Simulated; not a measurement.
```sh
dft run in.yaml --threads 2 --pin off --events-out ev --progress --plain --max-ram 4352MiB
```

```yaml
crystal:
  periodic: [false, false, false]
  atoms:
    - {symbol: C, position_ang: [1.223228, 0.295312, 1.170364]}
    - {symbol: Si, position_ang: [0.090493, 0.613562, -0.034959]}
    - {symbol: S, position_ang: [-1.404926, -0.477807, -1.315559]}
    - {symbol: H, position_ang: [-1.126574, -1.679532, -0.788751]}
    - {symbol: H, position_ang: [-0.155883, 1.986974, -0.564887]}
    - {symbol: H, position_ang: [1.390137, -0.720399, 1.546891]}
basis:
  gaussian: {orbitals: "def2-TZVPPD.json"}
total_charge: -1
hamiltonian: {xc: pbe, dispersion: d4}
```

Work out the structure from the coordinates.

The species is CH3SSi(-). This geometry has Cs symmetry. All atoms lie on one plane. Coordination: 1 C bent; 1 Si trigonal planar; 1 S bent.

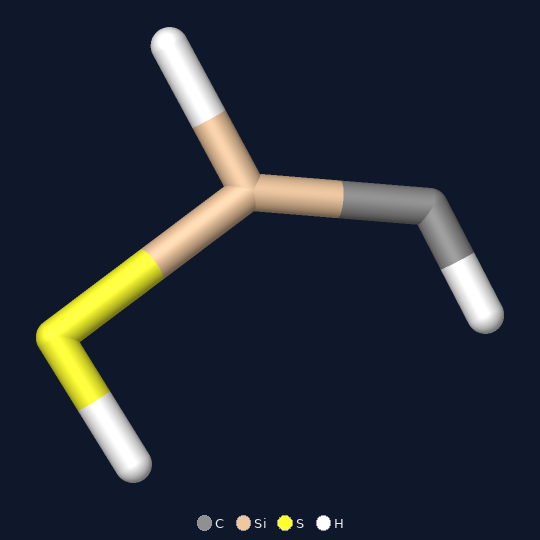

The PBE-D4/def2-TZVPPD run behind this (6 atoms in its input) took 1.9 s on 2 threads of Arm Neoverse V1. The host was shared with other jobs. The program was a development build.
